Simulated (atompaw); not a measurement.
Pseudopotential generation, with input and output: Eu

System: europium (Eu, Z = 63), core [Kr] 4d10 4f6, reference valence 5s2 5p6 5d1 6s0 6p0 (an ion of charge +2), valence charge 11.
Method: PAW (atompaw) potential, LDA (PW92), scalar-relativistic, made with atompaw 4.2.0.5.

## The input
```
Eu 63
LDA-PW scalarrelativistic loggrid 2001 logderivrange -7 5 301
6 6 5 4 0 0
6 0 0
6 1 0
5 2 1
4 3 6
0 0 0
c
c
c
c
v
v
c
c
c
v
v
c
c
v
c
2
3.00 2.55 2.05 1.75
n
n
y
-0.05
n
custom rrkj gramschmidtortho besselshape
3 0 vpsmatchnc
1.80
2.65
2.10
3.00
3.00
3.00
```

The lines that ask for output files, and the closing END, are left off the end of the input.

Command:
```bash
atompaw < Eu.input > Eu.log
```

## The program's output
```
 Completed calculations for Eu (AE)

 Exchange-correlation type: LDA, Perdew-Wang correlation

 Radial integration grid is logarithmic
 r0 =   1.0731559E-04 h =   6.7608823E-03   n =      2001 rmax =   8.0000000E+01

 Scalar relativistic calculation

 AEatom converged in  31 iterations
   nz     =  63.00
   delta  =       3.796565422912E-17

 All Electron Orbital energies:
  n  l      occupancy      energy
  1  0      2.0000000E+00 -3.5533080E+03
  2  0      2.0000000E+00 -5.8484469E+02
  3  0      2.0000000E+00 -1.2989437E+02
  4  0      2.0000000E+00 -2.6974535E+01
  5  0      2.0000000E+00 -4.5637906E+00
  6  0      0.0000000E+00 -1.1020257E+00
  2  1      6.0000000E+00 -5.2145888E+02
  3  1      6.0000000E+00 -1.1016920E+02
  4  1      6.0000000E+00 -2.0471434E+01
  5  1      6.0000000E+00 -2.9690999E+00
  6  1      0.0000000E+00 -7.8091053E-01
  3  2      1.0000000E+01 -8.3736171E+01
  4  2      1.0000000E+01 -1.1407399E+01
  5  2      1.0000000E+00 -1.1306582E+00
  4  3      6.0000000E+00 -1.6396808E+00

 Total energy
   Total                    :   -21671.71604896060671

 ---
 Completed calculations for Eu (SC)

 Exchange-correlation type: LDA, Perdew-Wang correlation

 Radial integration grid is logarithmic
 r0 =   1.0731559E-04 h =   6.7608823E-03   n =      2001 rmax =   8.0000000E+01

 Scalar relativistic calculation

 SCatom converged in   3 iterations
   nz     =  63.00
   delta  =       7.479266377387E-17

 Valence Electron Orbital energies:
  n  l      occupancy      energy
   5  0      2.0000000E+00 -4.5637906E+00
   6  0      0.0000000E+00 -1.1020257E+00
   5  1      6.0000000E+00 -2.9690999E+00
   6  1      0.0000000E+00 -7.8091053E-01
   5  2      1.0000000E+00 -1.1306582E+00

 Total energy
   Total                    :   -21671.71604895769633
   Valence                  :     -525.62527570023599

 PAW parameters:
       lmax =            2
         rc =    3.0130849334651644
        irc =         1516
   rc_shape =    2.5617663454677957
    rc_vloc =    2.0633660367273396
    rc_core =    1.7542971812534305
   Vloc: VPS match (norm-conservation) with l= 3;e=   0.0000E+00
   Projector type: RRKJ pseudization + Gram-Schmidt ortho.
   Bessel compensation charge shape zeroed at   2.5618E+00

 Number of basis functions     6
 No.   n  nodes  l      Energy         Cp coeff         Occ
  1    5    4    0   -0.4563791E+01  0.1000000E+01  0.2000000E+01
  2    6    5    0   -0.1102026E+01  0.3862241E+00  0.0000000E+00
  3    5    3    1   -0.2969100E+01  0.1000000E+01  0.6000000E+01
  4    6    4    1   -0.7809105E+00 -0.1216451E+00  0.0000000E+00
  5    5    2    2   -0.1130658E+01  0.1000000E+01  0.1000000E+01
  6  999    3    2   -0.5000000E-01  0.2449280E+00  0.0000000E+00

 Eigenvalues of overlap operator (in the basis of projectors):
    1       -1.69303337E+01
    2       -8.82807337E-01
    3        4.44347465E-01
    4        6.52867600E-01
    5        2.33093557E+01
    6        7.07909873E+09

The overlap operator has at least one negative eigenvalue!
It might be not positive definite...
Program is stopping.
This probably means that your projectors are too similar
or that your PAW basis is incomplete.
Advice: try to change your input parameters (f.i. : reference energies).
```

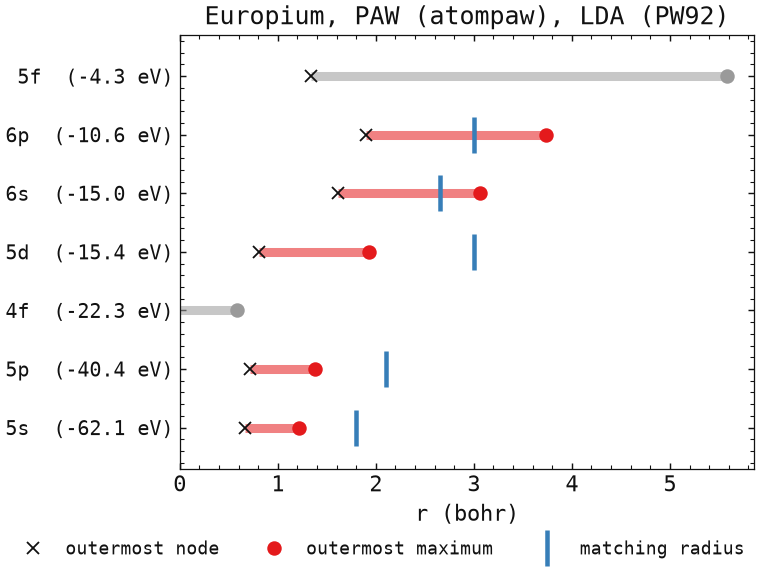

Fig. 1: Outer shells of the all-electron reference atom: each bar runs from the outermost node (or the nucleus) to the outermost maximum of u(r); the tick is the radius chosen for the pseudo-wave. Shells without a tick have no pseudo-wave of their own. Levels, nodes and maxima are from ld1.x, scalar-relativistic.

- Radii against the shells: 5s: 1.80 bohr, outside the maximum; 5p: 2.10 bohr, outside the maximum; 5d: 3.00 bohr, outside the maximum; 6s: 2.65 bohr, between node and maximum; 6p: 3.00 bohr, between node and maximum.

## What the run reported

```tsv
quantity	value
outcome	ended with an error
hardware	1 CPU thread, shared host
wall time	19 s
```

## Diagnosis

The generator stopped with the message “atompaw: The overlap operator has at least one negative eigenvalue!”. In words: the overlap operator built from these waves and projectors is not positive definite. The open f shell is frozen into the core, so the potential fits one valence alone and carries no f magnetism.
